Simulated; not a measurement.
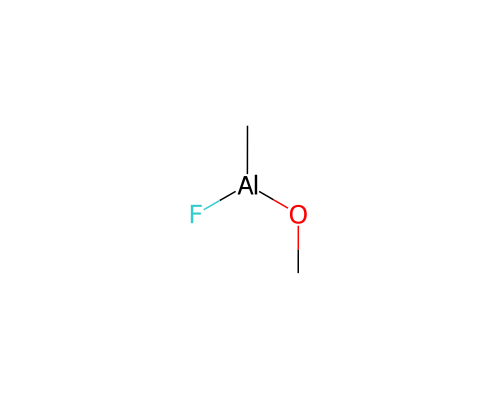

The drawing above gives the connectivity. The geometry was computed by an optimisation with PBE-D4/def2-SVP. No frequency run is at hand to confirm it as a minimum.

What does the molecule look like in three dimensions?

Formula C2H6AlFO. SMILES: `C[O][Al]([CH3])[F]`. Coordination: 2 C tetrahedral; 1 O bent; 1 Al trigonal planar.

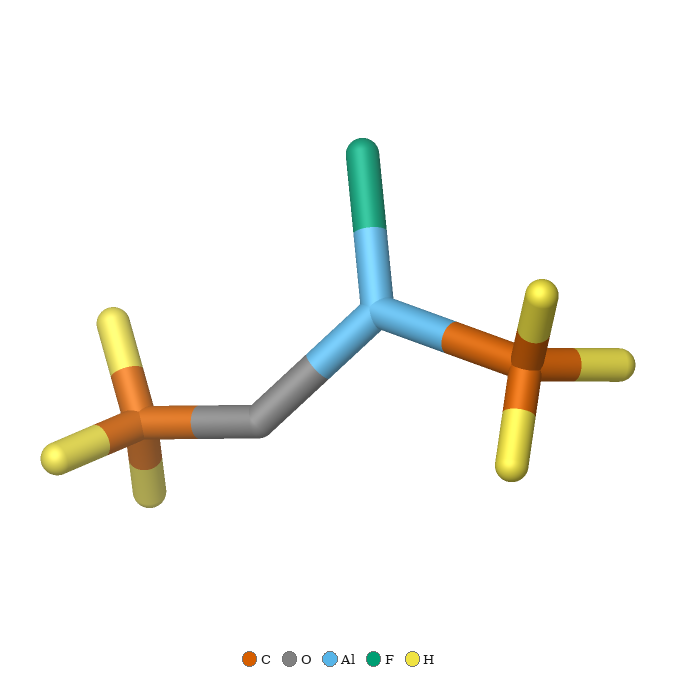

Time and hardware: the calculation behind this (11 atoms in its input) took 26 s of wall time on 4 threads of Arm Neoverse V2. The host was shared, so the time is rough. The program was a development build.
